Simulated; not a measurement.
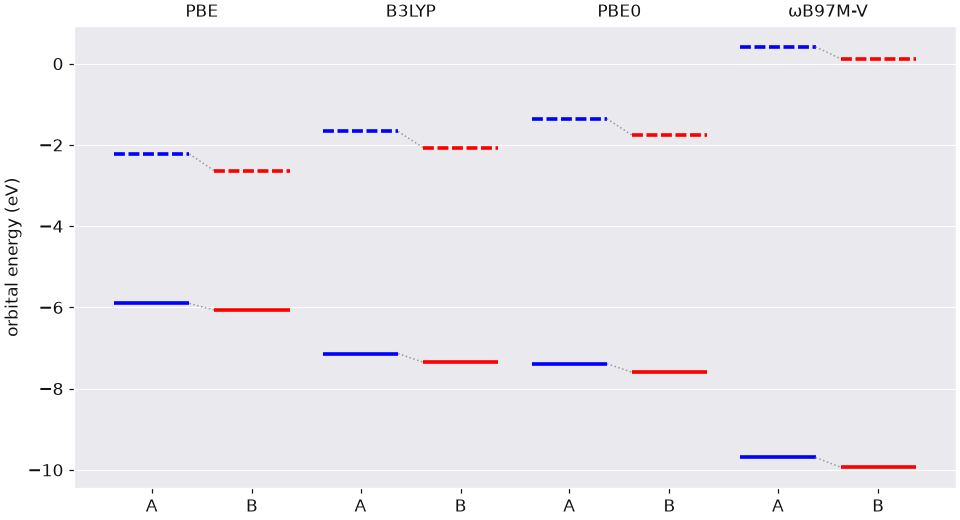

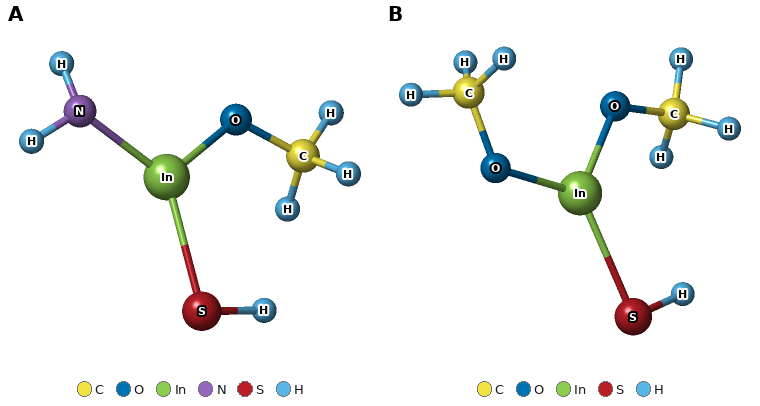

One change: A, CH₆InNOS (SMILES C[O][In]([NH2])[SH]), becomes B, C₂H₇InO₂S (SMILES C[O][In]([SH])[O]C). NH₂ on In is replaced by CH₃O (bound through O). HOMO (solid) and LUMO (dashed) computed in def2-TZVPP at PBE0-D4/def2-TZVP geometries, both minima by their frequencies, gas phase. Empty levels above zero depend strongly on the basis.

> What does the change do to HOMO and LUMO?

PBE: the HOMO falls by 0.16 eV, the LUMO falls by 0.42 eV, and the separation goes from 3.68 to 3.43 eV. B3LYP: the HOMO falls by 0.21 eV, the LUMO falls by 0.40 eV, and the separation goes from 5.47 to 5.28 eV. PBE0: the HOMO falls by 0.21 eV, the LUMO falls by 0.40 eV, and the separation goes from 6.03 to 5.84 eV. ωB97M-V: the HOMO falls by 0.24 eV, the LUMO falls by 0.29 eV, and the separation goes from 10.11 to 10.06 eV.

> Do the functionals agree on the effect?

They agree on the direction for both levels; the HOMO shift lies between −0.24 and −0.16 eV and the LUMO shift between −0.42 and −0.29 eV, while the separations themselves differ by up to 6.6 eV between functionals.

Note: core potentials past krypton; spin-orbit coupling is left out, and with In it can shift these values; one conformer of each flexible molecule.
